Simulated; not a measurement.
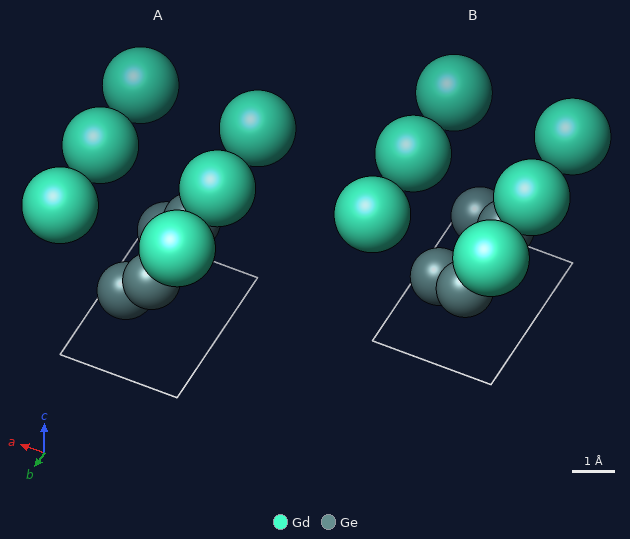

Two geometries of a slab of composition GdGe2 (coarse preliminary run), drawn at one scale. One is the start of a relaxation, the other its converged end. The picture is a spheres-only view of the 1 × 2 repeat of the cell, outlined in the plane, without the vacuum, seen from a free direction.

Method: DFT PBE+U+D3(BJ), scalar-relativistic, plane waves, PAW. Settings: plane-wave cutoff 420 eV; k-point mesh 6 × 6 × 1; occupations gaussian; smearing width 0.1 eV; U Gd 6.0 eV; collinear spin; cell and atoms relaxed; force threshold 0.05 eV/Å; at most 80 steps.

Question: Which geometry has the lower energy?

Answer: Structure A is the relaxed one. After 5 accepted moves (6 points after the start) the energy has fallen by 0.636 eV per cell of the calculation. Largest force component: 1.6 eV/Å at the start, 0.0051 eV/Å at the end. At 1 point the geometry stayed and the basis and grid were re-selected for the new cell (energy shift of 0.3 meV per cell of the calculation at most each time). The atom that moves furthest relative to the cell and the layer's centre is a Ge atom (0.38 Å along the normal (−c)). By element the largest moves are Ge 0.38 Å, Gd 0.21 Å. In the plane the drawn cell goes a 4.000 → 3.946 Å (−1.3 %), b 8.000 → 7.892 Å (−1.3 %). Some distances before and after: Gd–Ge 3.259 → 3.685 Å, Ge–Ge 2.386 → 2.556 Å. Bond angles that change, for instance: Gd–Ge–Ge 120.6° → 101.3°, Ge–Ge–Ge 113.9° → 101.1°, Gd–Ge–Ge 158.2° → 169.6°.

The PBE+U+D3(BJ) cell relaxation behind this (3 atoms in its input) took 46 s of wall time on 4 threads of Arm Neoverse V1, with a peak memory of 0.9 GiB. The command was `dft run input.yaml --threads 4 --pin off --max-ram 10240MiB --backend cpu --events-out ev --progress --plain --runs-dir out`. The host was shared with other jobs. The program was a development build.
